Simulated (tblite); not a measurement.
**GFN1-xTB run of CHAuO2 (Au(CO)(OH))**

What is the electronic atomisation energy of CHAuO2 (Au(CO)(OH)) at GFN1-xTB? 

The calculation is run with tblite 0.8.0.

23 further runs of the same task are left out: 23 set aside as unsound or not needed.

## (1) The structure to begin with

The species is CHAuO2 (5 atoms), meant as a singlet with charge 0. SMILES: `[O+]#[C-]->[Au][OH]`. The shape comes from GFN2-xTB, which is rough for such elements, and wasn't checked as a minimum. This is one conformer, not always the lowest.

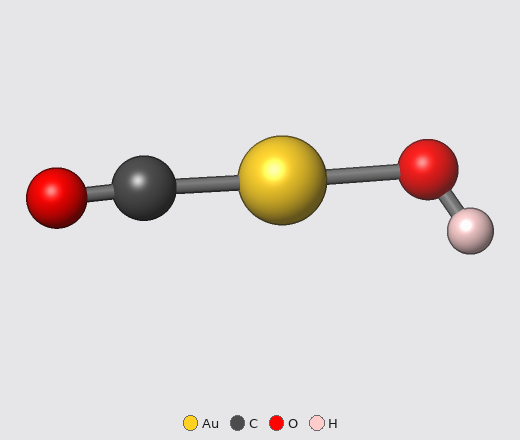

The structure, seen from a chosen angle (gold amber, carbon dark grey, oxygen red, hydrogen pink).

## (2) Energy and forces at GFN1-xTB

Input file xtb_job.py:

```python
import json
import numpy as np
from tblite.interface import Calculator

symbols = ["Au", "C", "O", "O", "H"]
numbers = np.array([79, 6, 8, 8, 1])
positions = np.array([  # bohr
    [-0.135097, 0.269059, -0.184267],
    [-0.157849, 0.402228, 3.202009],
    [-0.133169, 0.374922, 5.346980],
    [-0.149080, 0.181206, -3.755679],
    [0.575195, -1.227415, -4.609061],
])

calculator = Calculator("GFN1-xTB", numbers, positions, charge=0, uhf=0)
calculator.set("verbosity", 0)
calculator.set("accuracy", 0.1)
calculator.add("spin-polarization", 1.0)
res = calculator.singlepoint()

print(f"Energy: {res.get('energy'):.8f} Eh")
eps = np.atleast_2d(res.get("orbital-energies")) * 27.211386
occ = np.atleast_2d(res.get("orbital-occupations"))
filled = occ.sum(axis=0) if eps.shape[0] == 1 else occ[0]
homo = np.nonzero(filled > 0.5)[0].max()
print(f"HOMO {eps[0, homo]:.4f} eV")
if homo + 1 < eps.shape[1]:
    print(f"LUMO {eps[0, homo + 1]:.4f} eV, gap {eps[0, homo + 1] - eps[0, homo]:.4f} eV")
mu = res.get("dipole") * 2.541746
print(f"|mu|: {np.linalg.norm(mu):.4f} D, components " + " ".join(f"{c:.4f}" for c in mu))
q = res.get("charges")
g = res.get("gradient")
print("atom     charge      dE/dx        dE/dy        dE/dz   (Eh/bohr)")
for i, s in enumerate(symbols):
    print(f"{s:<2}{i + 1:<3} {q[i]:9.4f} {g[i, 0]:12.7f} {g[i, 1]:12.7f} {g[i, 2]:12.7f}")
print(f"gradient norm {np.linalg.norm(g):.6f} Eh/bohr")
out = {k: np.asarray(res.get(k)).tolist() for k in ("energy", "gradient", "charges", "dipole", "orbital-energies", "orbital-occupations")}
out.update(symbols=symbols, positions=(positions * 0.529177210903).tolist())
json.dump(out, open("results.json", "w"))
```

Run with:

```bash
python xtb_job.py
```

Standard output:

```text
Energy: -15.93822345 Eh
HOMO -11.0082 eV
LUMO -8.1508 eV, gap 2.8574 eV
|mu|: 1.7966 D, components 0.8429 -1.5790 -0.1559
atom     charge      dE/dx        dE/dy        dE/dz   (Eh/bohr)
Au1      0.4381    0.0005969   -0.0004889    0.0352898
C 2      0.2629    0.0003320   -0.0005255   -0.0109203
O 3     -0.3242   -0.0000306   -0.0004117   -0.0135158
O 4     -0.6970   -0.0018646    0.0031277   -0.0149467
H 5      0.3203    0.0009663   -0.0017017    0.0040930
gradient norm 0.042493 Eh/bohr
```

Run time: 0.22 s. Hardware: 1 thread of Intel Xeon at 2.70GHz, shared host.

## (3) The Au atom: a single-point energy at GFN1-xTB

Input file input.xyz:

```xyz
1

Au     0.000000     0.000000     0.000000
```

Input file job.py:

```python
import json
import numpy as np
from ase.io import read
from tblite.ase import TBLite
from ase.units import Hartree
from ase.units import Debye

atoms = read("input.xyz")
start = atoms.get_positions()

atoms.calc = TBLite(
    method="GFN1-xTB",
    multiplicity=2,
    accuracy=0.1,
    spin_polarization=1.0,
)
print(f"E: {atoms.get_potential_energy() / Hartree:.6f} Eh")
print(f"Dipole: {np.linalg.norm(atoms.get_dipole_moment()) / Debye:.4f} D")
print("Charges:", np.round(atoms.get_charges(), 4))
json.dump(dict(energy=atoms.get_potential_energy(), forces=atoms.get_forces().tolist(), dipole=atoms.get_dipole_moment().tolist(), charges=atoms.get_charges().tolist(),
               symbols=atoms.get_chemical_symbols(), start=start.tolist(), final=atoms.positions.tolist()), open("results.json", "w"))
```

Run the same way, it converges to -3.90837 Eh (log not shown).

## (4) The C atom: a single-point energy at GFN1-xTB

Input file calc.py:

```python
import json
import numpy as np
from tblite.interface import Calculator

symbols = ["C"]
numbers = np.array([6])
positions = np.array([  # bohr
    [0.000000, 0.000000, 0.000000],
])

xtb = Calculator("GFN1-xTB", numbers, positions, charge=0, uhf=2)
xtb.set("accuracy", 0.1)
xtb.add("spin-polarization", 1.0)
result = xtb.singlepoint()

print(f"Total energy: {result.get('energy') * 2625.4996:.8f} kJ/mol")
eps = np.atleast_2d(result.get("orbital-energies")) * 27.211386
occ = np.atleast_2d(result.get("orbital-occupations"))
filled = occ.sum(axis=0) if eps.shape[0] == 1 else occ[0]
homo = np.nonzero(filled > 0.5)[0].max()
print(f"HOMO {eps[0, homo]:.4f} eV")
if homo + 1 < eps.shape[1]:
    print(f"LUMO {eps[0, homo + 1]:.4f} eV, gap {eps[0, homo + 1] - eps[0, homo]:.4f} eV")
mu = result.get("dipole") * 2.541746
print(f"|mu|: {np.linalg.norm(mu):.4f} D, components " + " ".join(f"{c:.4f}" for c in mu))
q = result.get("charges")
print("Charges:", " ".join(f"{s}{i + 1}={c:+.4f}" for i, (s, c) in enumerate(zip(symbols, q))))
out = {k: np.asarray(result.get(k)).tolist() for k in ("energy", "gradient", "charges", "dipole", "orbital-energies", "orbital-occupations")}
out.update(symbols=symbols, positions=(positions * 0.529177210903).tolist())
json.dump(out, open("results.json", "w"))
```

Run the same way, it converges to -1.78467 Eh (log not shown).

## (5) The H atom: a single-point energy at GFN1-xTB

Input file molecule.xyz:

```xyz
1

H      0.000000     0.000000     0.000000
```

Input file xtb_job.py:

```python
import json
import numpy as np
from tblite.interface import Calculator
from tblite.interface import symbols_to_numbers

symbols = list(map(str, np.loadtxt("molecule.xyz", skiprows=2, usecols=0, dtype=str, ndmin=1)))
numbers = np.array(symbols_to_numbers(symbols))
positions = np.loadtxt("molecule.xyz", skiprows=2, usecols=(1, 2, 3), ndmin=2) / 0.52917721

calculator = Calculator("GFN1-xTB", numbers, positions, charge=0, uhf=1)
calculator.set("accuracy", 0.1)
calculator.add("spin-polarization", 1.0)
res = calculator.singlepoint()

print(f"E(total): {res.get('energy') * 627.5095:.8f} kcal/mol")
eps = np.atleast_2d(res.get("orbital-energies")) * 27.211386
occ = np.atleast_2d(res.get("orbital-occupations"))
filled = occ.sum(axis=0) if eps.shape[0] == 1 else occ[0]
homo = np.nonzero(filled > 0.5)[0].max()
print(f"HOMO {eps[0, homo]:.4f} eV")
if homo + 1 < eps.shape[1]:
    print(f"LUMO {eps[0, homo + 1]:.4f} eV, gap {eps[0, homo + 1] - eps[0, homo]:.4f} eV")
mu = res.get("dipole") * 2.541746
print(f"Dipole moment: {np.linalg.norm(mu):.4f} D, components " + " ".join(f"{c:.4f}" for c in mu))
q = res.get("charges")
print("Charges:", " ".join(f"{s}{i + 1}={c:+.4f}" for i, (s, c) in enumerate(zip(symbols, q))))
out = {k: np.asarray(res.get(k)).tolist() for k in ("energy", "gradient", "charges", "dipole", "orbital-energies", "orbital-occupations")}
out.update(symbols=symbols, positions=(positions * 0.529177210903).tolist())
json.dump(out, open("results.json", "w"))
```

Run the same way, it converges to -0.43724 Eh (log not shown).

## (6) The O atom: the energy at GFN1-xTB

Input file script.py:

```python
import json
import numpy as np
from tblite.interface import Calculator

symbols = ["O"]
numbers = np.array([8])
positions = np.array([  # bohr
    [0.000000, 0.000000, 0.000000],
])

xtb = Calculator("GFN1-xTB", numbers, positions, charge=0, uhf=2)
xtb.set("verbosity", 0)
xtb.set("accuracy", 0.1)
xtb.add("spin-polarization", 1.0)
result = xtb.singlepoint()

print(f"total energy: {result.get('energy') * 627.5095:.8f} kcal/mol")
eps = np.atleast_2d(result.get("orbital-energies")) * 27.211386
occ = np.atleast_2d(result.get("orbital-occupations"))
filled = occ.sum(axis=0) if eps.shape[0] == 1 else occ[0]
homo = np.nonzero(filled > 0.5)[0].max()
print(f"HOMO {eps[0, homo]:.4f} eV")
if homo + 1 < eps.shape[1]:
    print(f"LUMO {eps[0, homo + 1]:.4f} eV, gap {eps[0, homo + 1] - eps[0, homo]:.4f} eV")
mu = result.get("dipole") * 2.541746
print(f"Dipole moment: {np.linalg.norm(mu):.4f} D, components " + " ".join(f"{c:.4f}" for c in mu))
q = result.get("charges")
print("Charges:", " ".join(f"{s}{i + 1}={c:+.4f}" for i, (s, c) in enumerate(zip(symbols, q))))
out = {k: np.asarray(result.get(k)).tolist() for k in ("energy", "gradient", "charges", "dipole", "orbital-energies", "orbital-occupations")}
out.update(symbols=symbols, positions=(positions * 0.529177210903).tolist())
json.dump(out, open("results.json", "w"))
```

Run the same way, it converges to -4.40654 Eh (log not shown).

## (7) Summary of results

Level: GFN1-xTB.

| quantity | value |
| --- | --- |
| molecule: total energy | -15.93822 Eh |
| molecule: dipole moment | 1.80 D |
| molecule: HOMO energy | -11.01 eV |
| molecule: LUMO energy | -8.15 eV |
| molecule: HOMO–LUMO gap | 2.86 eV |
| molecule: largest force on an atom | 1.815 eV/Å |
| Au atom: total energy | -3.90837 Eh |
| Au atom: dipole moment | 0.00 D |
| Au atom: largest force on an atom | 0.000 eV/Å |
| C atom: total energy | -1.78467 Eh |
| C atom: dipole moment | 0.00 D |
| C atom: HOMO energy (as the program lists it) | -11.29 eV |
| C atom: largest force on an atom | 0.000 eV/Å |
| H atom: total energy | -0.43724 Eh |
| H atom: dipole moment | 0.00 D |
| H atom: HOMO energy (as the program lists it) | -12.87 eV |
| H atom: largest force on an atom | 0.000 eV/Å |
| O atom: total energy | -4.40654 Eh |
| O atom: dipole moment | 0.00 D |
| O atom: HOMO energy (as the program lists it) | -19.40 eV |
| O atom: largest force on an atom | 0.000 eV/Å |
| electronic atomisation energy | 27.072 eV |

What this shows: Taking the molecule apart into free atoms costs 27.07 eV (624 kcal/mol), before zero-point energy and without spin-orbit coupling. The largest force (molecule) is 1.82 eV/Å: the shape isn't a stationary point for this species at this level. Tight-binding and semi-empirical models aren't fitted to free atoms, so this value can be far from the true one. Mulliken charges (molecule) run from -0.70 on O4 to +0.44 on Au1.
